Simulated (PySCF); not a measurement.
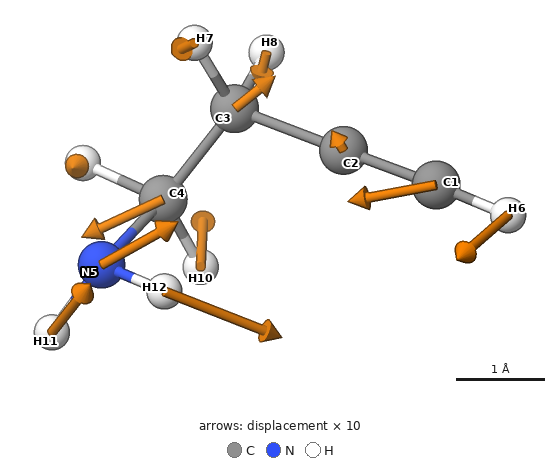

This is a relaxation of C4H7N. The starting structure is drawn; orange arrows show the displacements, 10 times their true length. The two geometries are superimposed by the best rigid fit.

Style: ball-and-stick. Shown at a tilt.

The start comes from MMFF94s. Its atoms were then displaced at random by about 0.03 Å.

All numbers below come from PySCF 2.14.0, density-fitted response routines, PBE0-D3(BJ)/def2-SVP geometry optimisation, gas phase. 

### Atoms of which element are displaced furthest, and by how much?

Hydrogen: up to 0.16 Å, against 0.11 Å for nitrogen.

### Describe the change and its energy.

The largest move after the best rigid fit is that of an H atom, 0.16 Å. Largest moves by element: H 0.16 Å, N 0.11 Å, C 0.11 Å. Near-neighbour distances that change, for instance: C–C 1.377 → 1.529 Å, C–H 0.969 → 1.074 Å, C–H 1.187 → 1.103 Å, C–N 1.524 → 1.446 Å. Among the angles between lasting bonds that change: N–C–H 103.8° → 114.9°, C–C–H 117.7° → 108.1°, N–C–H 101.6° → 108.8°. After 8 geometry steps the energy has fallen by 135.7 kJ/mol. Cost: 29 s on 1 thread of Intel(R) Xeon(R) Platinum 8488C, on a shared host.
